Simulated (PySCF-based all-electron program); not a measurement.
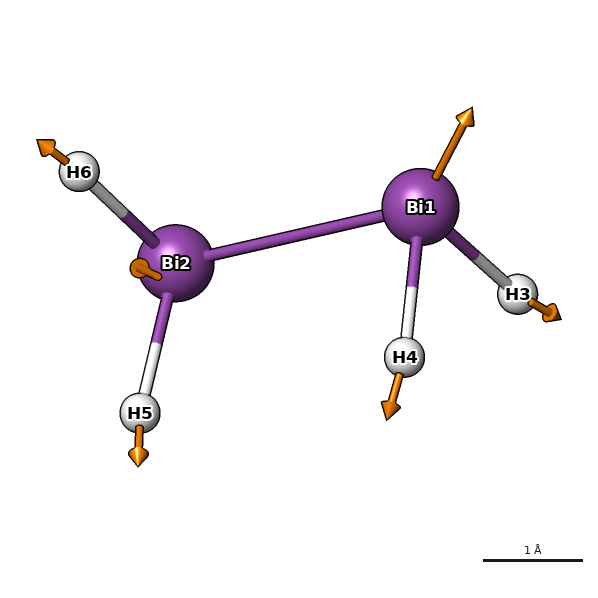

Arrows show the forces on the atoms, 10 Å of arrow for 1 eV/Å; forces under a tenth of the largest aren't drawn. Level of theory: PBE, all-electron, scalar-relativistic (Koelling-Harmon), large uncontracted Gaussian sets (PySCF-based all-electron program).

Along which bond is the force strongest?

Bi1–Bi2, now 3.033 Å: the forces push its atoms apart, so a first step downhill lengthens it.

List the force components in the frame of the picture (x right, y up, z towards the viewer), in eV/Å.

| atom | Fx | Fy | Fz |
| --- | --- | --- | --- |
| Bi1 | 0.04 | 0.07 | 0.04 |
| Bi2 | −0.02 | 0.01 | −0.09 |
| H3 | 0.03 | −0.02 | −0.03 |
| H4 | −0.01 | −0.05 | 0.02 |
| H5 | 0.00 | −0.04 | 0.03 |
| H6 | −0.03 | 0.02 | 0.02 |
